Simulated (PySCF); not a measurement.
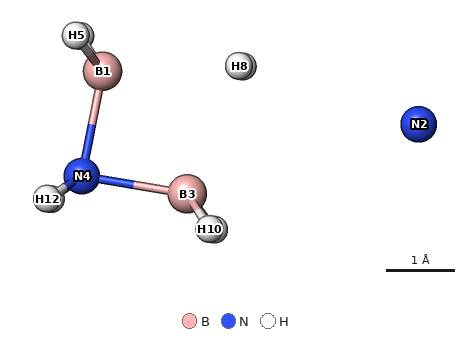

*The input geometry (ball-and-stick view, seen on its broad side; atoms are numbered from 1 in the order of the input). Sticks are drawn by distance; a stretched bond gets none, so the picture shows separate pieces.*

Bond lengths as drawn: B–H 1.19 Å, B–N 1.59 Å and H–N 1.01 Å.

**Spin–spin coupling calculation, with input and output: B₂N₂H₈**

- system: B₂N₂H₈
- method: BP86/pcseg-1 indirect spin-spin coupling, non-relativistic, gas phase (PySCF 2.14.0)

The run did not end well. The geometry comes from this level: GFN2-xTB, altered.

### The input
```
{"job": {"kind": "j", "xc": "BP86", "basis": "pcseg-1", "scf": {"max_cycle": 100}}, "charge": 0, "multiplicity": 1}
B      0.383030     0.810254    -0.652047
N      2.433149    -2.399359     2.210133
B     -0.382444    -0.810034     0.648180
N     -1.066185     0.259371    -0.307024
H      0.541997     1.920992    -0.262633
H      0.666180     0.636717    -1.792409
H      1.672764    -0.920658    -0.164117
H      1.572922     0.129757     1.085450
H     -0.542149    -1.921349     0.260200
H     -0.665989    -0.634999     1.788357
H     -1.571660    -0.130850    -1.090830
H     -1.673672     0.919731     0.158832
```

The first line tells a small driver script what to run in PySCF; the rest is the geometry in Å.

Launched with:
```bash
OMP_NUM_THREADS=1 python <driver script> task.json out
```

### What the program printed
```
final grid: 87376 points
cycle   1  E = -163.3613783311  dE = -3.944e-02  |g| = 4.343e-01  |ddm| = 3.011e+00
cycle   2  E = -160.0016238391  dE =  3.360e+00  |g| = 1.600e+00  |ddm| = 4.129e+00
cycle   3  E = -163.0438839857  dE = -3.042e+00  |g| = 7.805e-01  |ddm| = 3.407e+00
cycle   4  E = -163.3998308341  dE = -3.559e-01  |g| = 4.126e-01  |ddm| = 2.666e+00
cycle   5  E = -163.3904842096  dE =  9.347e-03  |g| = 5.891e-01  |ddm| = 2.338e+00
cycle   6  E = -162.9562297377  dE =  4.343e-01  |g| = 1.045e+00  |ddm| = 1.292e+00
cycle   7  E = -163.1592113005  dE = -2.030e-01  |g| = 7.174e-01  |ddm| = 1.776e+00
cycle   8  E = -163.1568439436  dE =  2.367e-03  |g| = 7.203e-01  |ddm| = 2.728e-01
cycle   9  E = -163.1911341015  dE = -3.429e-02  |g| = 6.961e-01  |ddm| = 4.968e-01
cycle  10  E = -163.4878977912  dE = -2.968e-01  |g| = 2.169e-01  |ddm| = 2.013e+00
[... 80 cycles left out ...]
cycle  91  E = -163.4683564541  dE =  3.016e-03  |g| = 2.562e-01  |ddm| = 6.665e-02
cycle  92  E = -163.5050036452  dE = -3.665e-02  |g| = 1.188e-01  |ddm| = 1.956e+00
cycle  93  E = -163.4715142972  dE =  3.349e-02  |g| = 2.629e-01  |ddm| = 1.748e+00
cycle  94  E = -163.4911892411  dE = -1.967e-02  |g| = 1.874e-01  |ddm| = 4.388e-01
cycle  95  E = -163.4872959421  dE =  3.893e-03  |g| = 2.050e-01  |ddm| = 1.402e-01
cycle  96  E = -163.5059976857  dE = -1.870e-02  |g| = 7.769e-02  |ddm| = 4.300e-01
cycle  97  E = -163.5025748208  dE =  3.423e-03  |g| = 1.360e-01  |ddm| = 1.615e+00
cycle  98  E = -163.4987821530  dE =  3.793e-03  |g| = 1.045e-01  |ddm| = 1.853e+00
cycle  99  E = -163.4406163900  dE =  5.817e-02  |g| = 3.228e-01  |ddm| = 1.849e+00
cycle 100  E = -163.4414173850  dE = -8.010e-04  |g| = 3.213e-01  |ddm| = 4.573e-02
SCF not converged, last energy = -163.4414173850
```

### Outcome

| quantity | value |
| --- | --- |
| outcome | not converged |
| total energy | −163.441417 hartree |
| HOMO | −4.40 eV |
| LUMO | −4.32 eV |
| dipole moment | 13.10 D |
| hardware | 1 CPU thread, shared host |
| wall time | 37 s |
| peak memory | 0.4 GiB |

Some settings of this run were drawn to be unusual or wrong. The run did not converge. At least one of its steps failed, so the values that rest on that step are not results.

Hardware used: one thread of Arm Neoverse V1. The machine was shared with other jobs.
